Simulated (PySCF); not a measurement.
# Run report: C₆H₅FO, NMR shielding calculation

The run: NMR shielding calculation of C₆H₅FO. Method and program: GIAO PBE0/pcSseg-1 NMR shielding, non-relativistic, gas phase (PySCF 2.14.0).

The geometry comes from this level: GFN2-xTB. Figures and captions count atoms from 1; the log counts them from 0 in places.

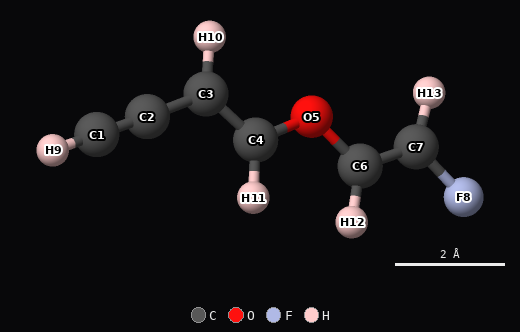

Figure 1. The input geometry (ball-and-stick view, seen at a tilt; atoms are numbered from 1 in the order of the input).

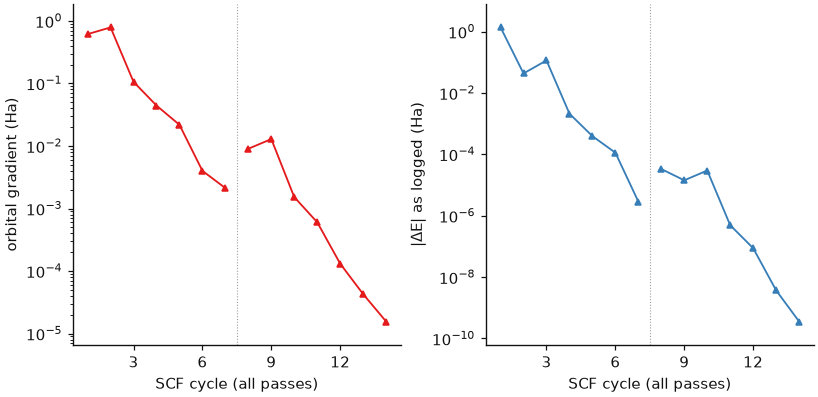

Figure 2. Convergence of the self-consistent field: orbital gradient and size of the energy change against the SCF cycle. The dotted line marks the change from a coarse to the final integration grid. The first 7 cycles use a coarse grid, the final grid takes over at cycle 8, and the field converges after 14 cycles in all.

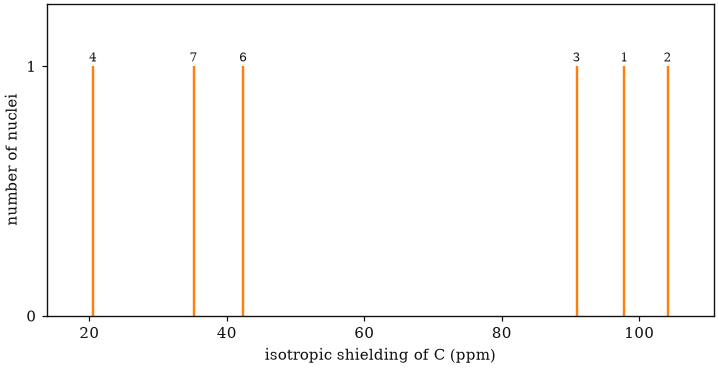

Figure 3. Isotropic shieldings of the carbon nuclei in this fixed geometry, labelled by atom number; shielding grows to the right, so chemical shift grows to the left. The least shielded is C4 (20.5 ppm), the most shielded C2 (104.1 ppm).

These pictures come from the run below.

### Input file
```
{"job": {"xc": "PBE0", "basis": "pcSseg-1", "kind": "nmr", "pop": false}, "charge": 0, "multiplicity": 1}
C      3.808755    -0.064166    -0.949274
C      2.722280    -0.371261    -0.538619
C      1.464024    -0.759144    -0.047141
C      0.381422     0.013334    -0.165009
O     -0.822756    -0.386650     0.319564
C     -1.878019     0.442120     0.168144
C     -3.081510     0.112730     0.619305
F     -4.115842     0.955471     0.455546
H      4.755971     0.206360    -1.308820
H      1.397768    -1.721846     0.439252
H      0.418663     0.984135    -0.648521
H     -1.709687     1.388115    -0.335467
H     -3.345456    -0.798710     1.128914
```

The first line tells a small driver script what to run in PySCF; the rest is the geometry in Å.

Launched with:
```bash
OMP_NUM_THREADS=1 python <driver script> task.json out
```

### What the program printed
```
coarse grid: 11792 points
cycle   1  E = -405.9341662683  dE =  1.366e+00  |g| = 6.138e-01  |ddm| = 3.516e+00
cycle   2  E = -405.8910104992  dE =  4.316e-02  |g| = 7.868e-01  |ddm| = 1.136e+00
cycle   3  E = -406.0055749376  dE = -1.146e-01  |g| = 1.061e-01  |ddm| = 6.148e-01
cycle   4  E = -406.0076846451  dE = -2.110e-03  |g| = 4.433e-02  |ddm| = 1.029e-01
cycle   5  E = -406.0080756935  dE = -3.910e-04  |g| = 2.181e-02  |ddm| = 4.433e-02
cycle   6  E = -406.0081884262  dE = -1.127e-04  |g| = 4.007e-03  |ddm| = 1.817e-02
cycle   7  E = -406.0081912986  dE = -2.872e-06  |g| = 2.120e-03  |ddm| = 3.938e-03
final grid: 116920 points
cycle   8  E = -406.0740091223  dE = -3.308e-05  |g| = 9.029e-03  |ddm| = 4.107e-02
cycle   9  E = -406.0739948927  dE =  1.423e-05  |g| = 1.290e-02  |ddm| = 1.373e-02
cycle  10  E = -406.0740245667  dE = -2.967e-05  |g| = 1.522e-03  |ddm| = 8.176e-03
cycle  11  E = -406.0740250562  dE = -4.895e-07  |g| = 6.030e-04  |ddm| = 1.471e-03
cycle  12  E = -406.0740251437  dE = -8.756e-08  |g| = 1.312e-04  |ddm| = 5.048e-04
cycle  13  E = -406.0740251474  dE = -3.692e-09  |g| = 4.279e-05  |ddm| = 1.113e-04
cycle  14  E = -406.0740251478  dE = -3.564e-10  |g| = 1.561e-05  |ddm| = 4.527e-05
converged SCF energy = -406.0740251478

GIAO shielding tensors (ppm)
atom      isotropic    diamagn.    paramagn.     s11        s22        s33       span
  0 C       97.841     257.150    -159.309     32.377     51.177    209.969    177.591
  1 C      104.114     253.983    -149.869      2.329     12.041    297.972    295.643
  2 C       90.872     254.965    -164.094      0.898    112.804    158.912    158.014
  3 C       20.531     253.130    -232.599    -81.109     59.936     82.767    163.876
  4 O      173.937     398.039    -224.102     79.878    157.796    284.137    204.259
  5 C       42.377     253.023    -210.645    -40.129     74.400     92.861    132.990
  6 C       35.155     250.416    -215.261    -41.259     61.449     85.276    126.535
  7 F      358.232     466.719    -108.487    290.461    357.844    426.392    135.931
  8 H       29.077      33.426      -4.349     25.151     25.250     36.829     11.678
  9 H       26.295      29.646      -3.351     22.765     26.910     29.211      6.446
 10 H       24.752      31.723      -6.970     22.482     22.858     28.917      6.435
 11 H       24.559      30.162      -5.602     21.825     23.249     28.603      6.777
 12 H       24.272      29.692      -5.420     22.298     22.885     27.634      5.337
```

### Results in brief

- outcome: converged
- total energy: −406.074025 hartree
- HOMO: −6.37 eV
- LUMO: −0.79 eV
- dipole moment: 0.41 D
- isotropic shielding, C: 20.5 to 104.1 ppm
- isotropic shielding, O: 173.9 ppm
- isotropic shielding, F: 358.2 ppm
- isotropic shielding, H: 24.3 to 29.1 ppm
- hardware: 1 CPU thread, shared host
- wall time: 15 s
- peak memory: 0.78 GiB

Hardware used: one thread of Arm Neoverse V2. The machine was shared with other jobs.
